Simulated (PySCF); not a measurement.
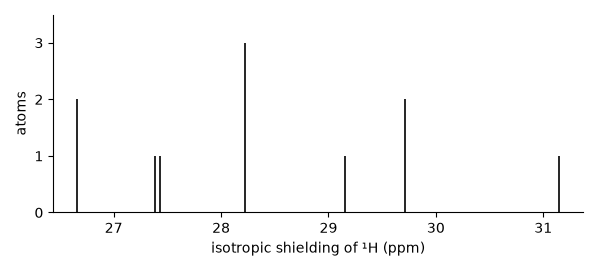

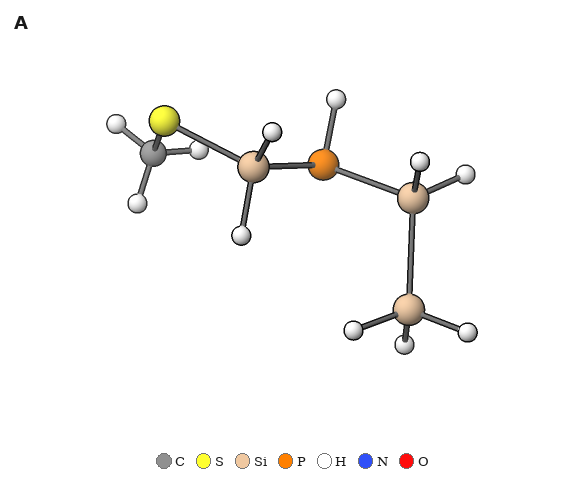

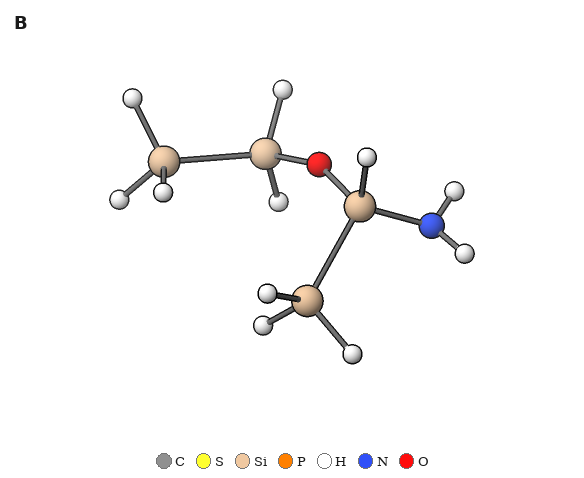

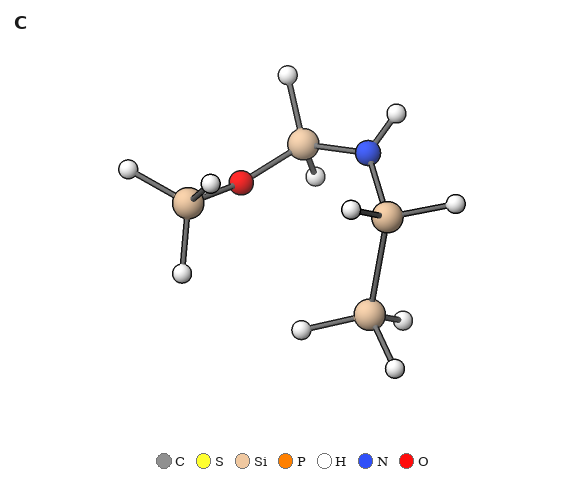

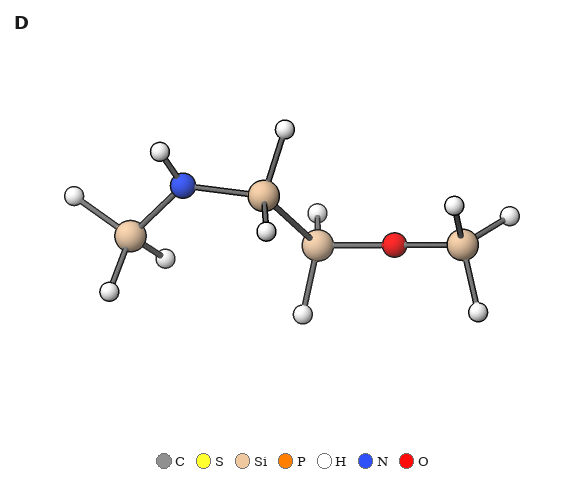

The sticks are computed shieldings of one of the molecules, for one fixed geometry (GFN2-xTB) with near-equal lines merged to their mean. Low shielding means a high chemical shift. Method: GIAO PBE0/pcSseg-1 NMR shielding, non-relativistic, gas phase (PySCF 2.14.0).

Question: Which molecule gives this pattern?

Answer: A, `CS[SiH2]P[SiH2][SiH3]`. Its 11 H atoms give lines at 26.66 (2 atoms), 27.39, 27.43, 28.22 (3 atoms), 29.15, 29.71 (2 atoms), 31.14 ppm.

The geometry is semi-empirical. Around P, Si such bond lengths and angles can be off by a tenth of an ångström or more and by several degrees, and values that hang on the shape move with them.

Timing: 4 timed runs behind this (PBE0/pcSseg-1 NMR shielding; inputs of 17 atoms) took 50 to 57 s of wall time each, on one thread of Arm Neoverse N1. The hosts were shared with other jobs, which can slow a run.
